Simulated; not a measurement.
## Run report: HfNH₅SOF₂, geometry relaxation (part 1 of 2)

The run: geometry relaxation of HfNH₅SOF₂. Method and program: RKS B3LYP-D4/def2-SVP.

The input holds or restrains some coordinates. It belongs to a series of runs on one base structure; here: pulled along the bonds that form and break, towards end B. Figures and captions count atoms from 1; the log counts them from 0 in places.

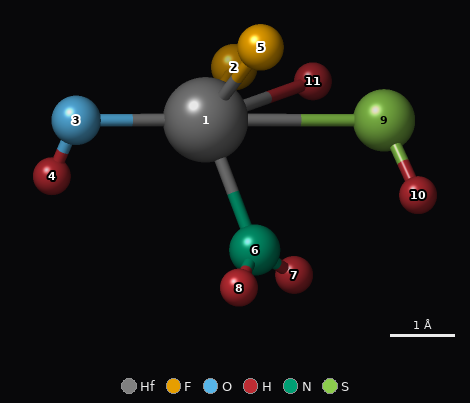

Figure 1. The starting structure (ball-and-stick view, seen at a tilt; atoms are numbered from 1 in the order of the input). Sticks mark near contacts.

## The input
```yaml
crystal:
  periodic: [false, false, false]
  atoms:
    - { symbol: Hf, position_ang: [0.0, 0.0, 0.0] }
    - { symbol: F, position_ang: [0.0, 0.0, 2.33] }
    - { symbol: O, position_ang: [1.952, 0.0, -0.6893] }
    - { symbol: H, position_ang: [2.2684, -0.9521, -0.806] }
    - { symbol: F, position_ang: [-0.9326, 1.6157, -0.6593] }
    - { symbol: "N", position_ang: [-1.0409, -1.8034, -0.7359] }
    - { symbol: H, position_ang: [-1.5759, -2.4197, -0.0595] }
    - { symbol: H, position_ang: [-1.0055, -2.0526, -1.7656] }
    - { symbol: S, position_ang: [-2.7046, 0.0, 0.8987] }
    - { symbol: H, position_ang: [-3.4602, -0.8728, 0.1067] }
    - { symbol: H, position_ang: [-1.3065, 0.0, 2.1468] }
basis:
  gaussian: { orbitals: def2-SVP }
hamiltonian:
  xc: b3lyp
  dispersion: d4
relax:
  f_tol: 0.15
  max_steps: 25
  restrain:
    - { distance: [0, 8], at: 2.55, k: 30.0 }
    - { distance: [10, 1], at: 0.92, k: 30.0 }
    - { distance: [0, 1], at: 3.18, k: 30.0 }
    - { distance: [10, 8], at: 2.6, k: 30.0 }
output:
  orbitals: {}
```

Machine: 4 threads of Arm Neoverse V2, 24 GiB of memory available, shared host.

Launched with:
```bash
dft run input.yaml --threads 4 --pin off --max-ram 5120MiB --backend cpu --events-out ev --progress --plain --runs-dir out
```

## The program's output
```
The last accepted step is kept in [file] (removed where the run ends without a failure and the disk answers)
Engine: dft, aarch64-unknown-linux-gnu
Functional definition: B3LYP
  parameter a0 = 0.2
  parameter ax = 0.72
  parameter ac = 0.81
  exchange = (1 - a0 - ax)*slater_x + ax*b88_x + a0*exact_x
  correlation = (1 - ac)*vwn_rpa_c + ac*lyp_c
1367 factors; integrals over basis functions are off by at most 3.5e-4 eV
mean field evaluation 1: about -21171.3948 eV, gradient 9.3e1 eV
mean field evaluation 2: about -20996.8267 eV, gradient 2.8e2 eV
mean field evaluation 4: about -21187.8213 eV, gradient 2.0e1 eV
mean field evaluation 8: about -21188.6226 eV, gradient 7.3e-1 eV
mean field evaluation 16: about -21188.6239 eV, gradient 2.1e-4 eV
mean field -21188.62391943 eV, -778.6675668738 hartree, gradient 3.7e-5 eV, S^2 0.000000; 0 other end points of the search recorded, 0 dependent functions left out
the calculation of the forces begins
reference -21188.62426620 eV, -778.6675796175 hartree; 33, 33 occupied and 98, 98 virtual orbitals, 1367 factors
relax step   1: F+E_penalty+E_count = -21188.99669990 eV  Δ(F+E_penalty+E_count) = +0.000e0 eV  max|allowed force component| = 2.430e0 eV/Å  E_restraint = 22.48180468 eV  max|allowed force component, restraints' pulls added| = 2.856e1 eV/Å  Δτ_max = 0.0000 Å  (31 SCF iters, accepted)
  distance Hf 0 - S 8 = 2.8500 Å
  distance H 10 - F 1 = 1.3193 Å
  distance Hf 0 - F 1 = 2.3300 Å
  distance H 10 - S 8 = 1.8741 Å
these checks for a lower state are left out or cut short: starts, cluster_reference, orbital_swaps, neighbouring_geometries, increment
1367 factors; integrals over basis functions are off by at most 7.9e-4 eV
mean field -21188.84481785 eV, -778.6756847410 hartree, gradient 1.2e-5 eV, S^2 0.000000; 0 other end points of the search recorded, 0 dependent functions left out
[... from here on the field's lines of each further geometry are left out, up to the last ...]
relax step   2: F+E_penalty+E_count = -21189.21504354 eV  Δ(F+E_penalty+E_count) = -2.183e-1 eV  max|allowed force component| = 3.076e0 eV/Å  E_restraint = 8.54343202 eV  max|allowed force component, restraints' pulls added| = 1.782e1 eV/Å  Δτ_max = 0.1949 Å  (38 SCF iters, accepted)
relax step   3: F+E_penalty+E_count = -21189.35185479 eV  Δ(F+E_penalty+E_count) = -1.368e-1 eV  max|allowed force component| = 2.093e0 eV/Å  E_restraint = 1.92220088 eV  max|allowed force component, restraints' pulls added| = 7.068e0 eV/Å  Δτ_max = 0.1943 Å  (39 SCF iters, accepted)
relax step   4: F+E_penalty+E_count = -21189.97784337 eV  Δ(F+E_penalty+E_count) = -6.260e-1 eV  max|allowed force component| = 2.233e0 eV/Å  E_restraint = 0.12842998 eV  max|allowed force component, restraints' pulls added| = 2.410e0 eV/Å  Δτ_max = 0.1986 Å  (37 SCF iters, accepted)
relax step   5: F+E_penalty+E_count = -21190.55905282 eV  Δ(F+E_penalty+E_count) = -5.812e-1 eV  max|allowed force component| = 7.530e-1 eV/Å  E_restraint = 0.02147087 eV  max|allowed force component, restraints' pulls added| = 7.561e-1 eV/Å  Δτ_max = 0.1949 Å  (37 SCF iters, accepted)
relax step   6: F+E_penalty+E_count = -21190.92762991 eV  Δ(F+E_penalty+E_count) = -3.686e-1 eV  max|allowed force component| = 8.115e-1 eV/Å  E_restraint = 0.01663979 eV  max|allowed force component, restraints' pulls added| = 9.546e-1 eV/Å  Δτ_max = 0.1927 Å  (37 SCF iters, accepted)
relax step   7: F+E_penalty+E_count = -21191.19995708 eV  Δ(F+E_penalty+E_count) = -2.723e-1 eV  max|allowed force component| = 8.831e-1 eV/Å  E_restraint = 0.00924999 eV  max|allowed force component, restraints' pulls added| = 8.831e-1 eV/Å  Δτ_max = 0.1949 Å  (37 SCF iters, accepted)
relax step   8: F+E_penalty+E_count = -21191.42203064 eV  Δ(F+E_penalty+E_count) = -2.221e-1 eV  max|allowed force component| = 5.487e-1 eV/Å  E_restraint = 0.00788281 eV  max|allowed force component, restraints' pulls added| = 5.556e-1 eV/Å  Δτ_max = 0.1949 Å  (37 SCF iters, accepted)
relax step   9: F+E_penalty+E_count = -21191.57436856 eV  Δ(F+E_penalty+E_count) = -1.523e-1 eV  max|allowed force component| = 4.591e-1 eV/Å  E_restraint = 0.00460170 eV  max|allowed force component, restraints' pulls added| = 4.591e-1 eV/Å  Δτ_max = 0.1996 Å  (30 SCF iters, accepted)
relax step  10: F+E_penalty+E_count = -21191.67638520 eV  Δ(F+E_penalty+E_count) = -1.020e-1 eV  max|allowed force component| = 3.824e-1 eV/Å  E_restraint = 0.00396282 eV  max|allowed force component, restraints' pulls added| = 5.351e-1 eV/Å  Δτ_max = 0.1950 Å  (37 SCF iters, accepted)
relax step  11: F+E_penalty+E_count = -21191.75296112 eV  Δ(F+E_penalty+E_count) = -7.658e-2 eV  max|allowed force component| = 2.862e-1 eV/Å  E_restraint = 0.00251682 eV  max|allowed force component, restraints' pulls added| = 2.862e-1 eV/Å  Δτ_max = 0.1998 Å  (30 SCF iters, accepted)
relax step  12: F+E_penalty+E_count = -21191.82114738 eV  Δ(F+E_penalty+E_count) = -6.819e-2 eV  max|allowed force component| = 4.076e-1 eV/Å  E_restraint = 0.00880139 eV  max|allowed force component, restraints' pulls added| = 1.079e0 eV/Å  Δτ_max = 0.1953 Å  (31 SCF iters, accepted)
relax step  13: F+E_penalty+E_count = -21191.90121053 eV  Δ(F+E_penalty+E_count) = -8.006e-2 eV  max|allowed force component| = 3.405e-1 eV/Å  E_restraint = 0.00781487 eV  max|allowed force component, restraints' pulls added| = 9.088e-1 eV/Å  Δτ_max = 0.1970 Å  (30 SCF iters, accepted)
relax step  14: F+E_penalty+E_count = -21191.97792429 eV  Δ(F+E_penalty+E_count) = -7.671e-2 eV  max|allowed force component| = 3.266e-1 eV/Å  E_restraint = 0.00677038 eV  max|allowed force component, restraints' pulls added| = 7.241e-1 eV/Å  Δτ_max = 0.1931 Å  (30 SCF iters, accepted)
relax step  15: F+E_penalty+E_count = -21192.05021225 eV  Δ(F+E_penalty+E_count) = -7.229e-2 eV  max|allowed force component| = 2.725e-1 eV/Å  E_restraint = 0.00530384 eV  max|allowed force component, restraints' pulls added| = 5.037e-1 eV/Å  Δτ_max = 0.1995 Å  (31 SCF iters, accepted)
relax step  16: F+E_penalty+E_count = -21192.10942197 eV  Δ(F+E_penalty+E_count) = -5.921e-2 eV  max|allowed force component| = 2.674e-1 eV/Å  E_restraint = 0.00405501 eV  max|allowed force component, restraints' pulls added| = 2.727e-1 eV/Å  Δτ_max = 0.1998 Å  (30 SCF iters, accepted)
relax step  17: F+E_penalty+E_count = -21192.13578695 eV  Δ(F+E_penalty+E_count) = -2.636e-2 eV  max|allowed force component| = 2.787e-1 eV/Å  E_restraint = 0.00637106 eV  max|allowed force component, restraints' pulls added| = 5.212e-1 eV/Å  Δτ_max = 0.1931 Å  (30 SCF iters, accepted)
relax step  18: F+E_penalty+E_count = -21192.15958532 eV  Δ(F+E_penalty+E_count) = -2.380e-2 eV  max|allowed force component| = 3.531e-1 eV/Å  E_restraint = 0.00432204 eV  max|allowed force component, restraints' pulls added| = 2.442e-1 eV/Å  Δτ_max = 0.1998 Å  (31 SCF iters, accepted)
relax step  19: F+E_penalty+E_count = -21192.17242931 eV  Δ(F+E_penalty+E_count) = -1.284e-2 eV  max|allowed force component| = 3.958e-1 eV/Å  E_restraint = 0.00385987 eV  max|allowed force component, restraints' pulls added| = 1.934e-1 eV/Å  Δτ_max = 0.1574 Å  (30 SCF iters, accepted)
relax step  20: F+E_penalty+E_count = -21192.17616914 eV  Δ(F+E_penalty+E_count) = -3.740e-3 eV  max|allowed force component| = 3.927e-1 eV/Å  E_restraint = 0.00492418 eV  max|allowed force component, restraints' pulls added| = 7.253e-2 eV/Å  Δτ_max = 0.0829 Å  (30 SCF iters, accepted)
relax step  21: F+E_penalty+E_count = -21192.14548528 eV  Δ(F+E_penalty+E_count) = +3.068e-2 eV  max|allowed force component| = 4.551e-1 eV/Å  E_restraint = 0.02507616 eV  max|allowed force component, restraints' pulls added| = 1.258e0 eV/Å  Δτ_max = 0.1952 Å  (30 SCF iters, rejected (line search))
relax step  22: F+E_penalty+E_count = -21192.17040787 eV  Δ(F+E_penalty+E_count) = +5.761e-3 eV  max|allowed force component| = 3.932e-1 eV/Å  E_restraint = 0.01075670 eV  max|allowed force component, restraints' pulls added| = 8.364e-1 eV/Å  Δτ_max = 0.0969 Å  (32 SCF iters, rejected (line search))
relax step  23: F+E_penalty+E_count = -21192.17889977 eV  Δ(F+E_penalty+E_count) = -2.731e-3 eV  max|allowed force component| = 2.840e-1 eV/Å  E_restraint = 0.00510085 eV  max|allowed force component, restraints' pulls added| = 1.781e-1 eV/Å  Δτ_max = 0.0477 Å  (31 SCF iters, accepted)
the calculation of the forces begins
reference -21191.81976721 eV, -778.7850121137 hartree; 33, 33 occupied and 98, 98 virtual orbitals, 1368 factors
relax step  24: F+E_penalty+E_count = -21192.18032407 eV  Δ(F+E_penalty+E_count) = -1.424e-3 eV  max|allowed force component| = 3.825e-1 eV/Å  E_restraint = 0.00410607 eV  max|allowed force component, restraints' pulls added| = 4.074e-2 eV/Å  Δτ_max = 0.0656 Å  (31 SCF iters, accepted)
  distance Hf 0 - S 8 = 2.5423 Å
  distance H 10 - F 1 = 0.9315 Å
  distance Hf 0 - F 1 = 3.1748 Å
  distance H 10 - S 8 = 2.5926 Å
1368 factors; integrals over basis functions are off by at most 1.1e-3 eV
mean field evaluation 192: about -21105.9338 eV, gradient 2.0e2 eV
```

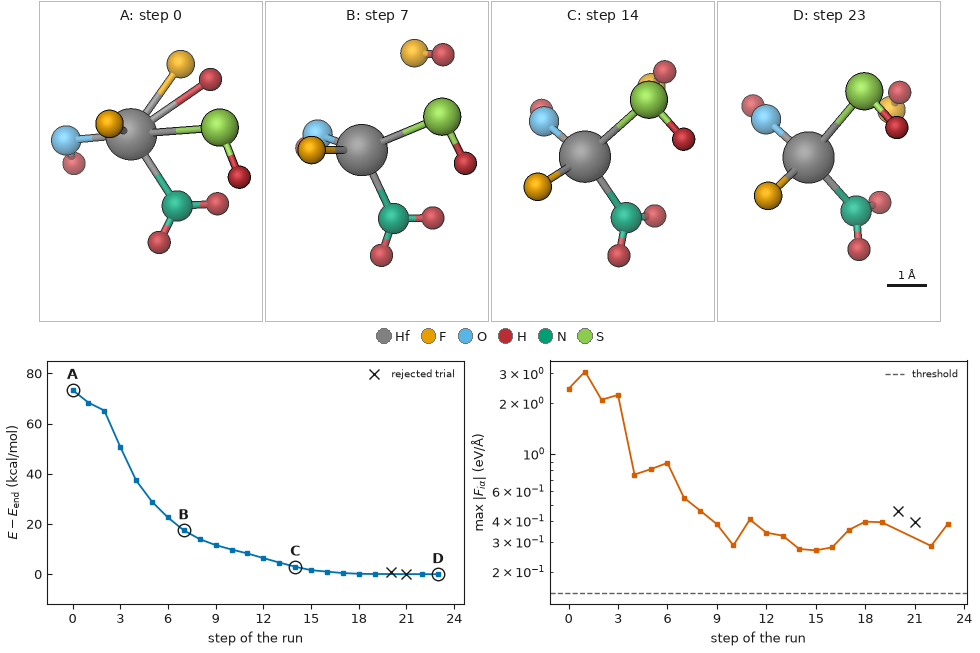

Figure 2. Frames of the restrained relaxation (ball-and-stick view, seen at a tilt) above the curves, on which the letters mark them (the first geometry is step 0 here and step 1 in the log).

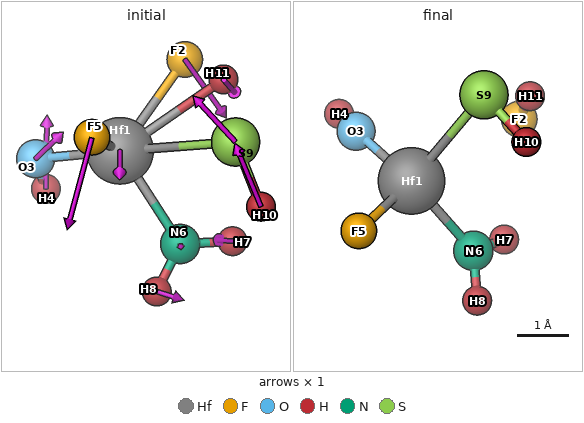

Figure 3. Before (left) and after (right) the restrained relaxation, at one scale (ball-and-stick view, seen at a tilt). The pink arrows give the displacements, at true length. The largest move after the best rigid fit is that of F5, 1.93 Å. By element the largest moves are F 1.93 Å, H 1.58 Å, S 1.28 Å, O 0.97 Å, Hf 0.85 Å, N 0.15 Å. Among the contacts that change: Hf1–F2 2.330 → 3.175 Å, Hf1–H11 2.513 → 3.138 Å, F2–H11 1.319 → 0.931 Å, Hf1–S9 2.850 → 2.542 Å. New bonds form: F2–H11 (1.32 → 0.93 Å). Bonds break: Hf1–F2 (2.33 → 3.17 Å). Among the angles that change: O3–Hf1–S9 178.9° → 106.6°, Hf1–O3–H4 109.5° → 160.1°, F5–Hf1–S9 70.0° → 110.0°. Over 23 geometry steps the energy falls by 73.4 kcal/mol. The largest force component goes from 2.4 to 0.38 eV/Å. The line search rejected the trial steps at points 20, 21 (counted from 0) and went back. (Atoms are counted from 1 in the order of the input.)

```
mean field -21191.81941368 eV, -778.7849991215 hartree, gradient 8.1e-6 eV, S^2 0.000000; 1 other end points of the search recorded, 0 dependent functions left out
the calculation of the forces begins
reference -21191.81976721 eV, -778.7850121137 hartree; 33, 33 occupied and 98, 98 virtual orbitals, 1368 factors
Total energy: -21192.18067761 eV, -778.7982753260 hartree
Atom 0 at    -0.563241     0.071650    -0.617309 Å, force    -0.116917     0.036345     0.304567 eV/Å
Atom 1 at    -0.281918    -1.645665     2.038020 Å, force     0.217421    -0.129638    -0.226399 eV/Å
Atom 2 at     1.218857     0.502359    -0.029640 Å, force    -0.013838     0.003871    -0.011030 eV/Å
Atom 3 at     2.107062     0.389301     0.313844 Å, force     0.015984    -0.004668     0.007826 eV/Å
Atom 4 at    -0.974811     0.864940    -2.315716 Å, force    -0.005383    -0.001050    -0.002508 eV/Å
Atom 5 at    -0.960201    -1.894520    -0.885497 Å, force     0.003969    -0.032435    -0.005643 eV/Å
Atom 6 at    -0.739090    -2.587622    -0.170024 Å, force     0.000160    -0.004695     0.012164 eV/Å
Atom 7 at    -1.319653    -2.365477    -1.714064 Å, force    -0.003343    -0.004663    -0.010281 eV/Å
Atom 8 at    -2.146938     0.958316     1.162849 Å, force     0.250082    -0.250099    -0.062998 eV/Å
Atom 9 at    -3.207225     0.258721     0.689683 Å, force    -0.009974     0.004535     0.002189 eV/Å
Atom 10 at    -0.938643    -1.036904     2.294454 Å, force    -0.338161     0.382497    -0.007886 eV/Å
Dipole moment:     0.180080    -0.473507     0.069787 e Å
```

Time and hardware: the B3LYP-D4/def2-SVP relaxation behind this (11 atoms in its input) took 72 s of wall time on 4 threads of Arm Neoverse V2. The machine was shared, so the time is rough. The program was a development build.
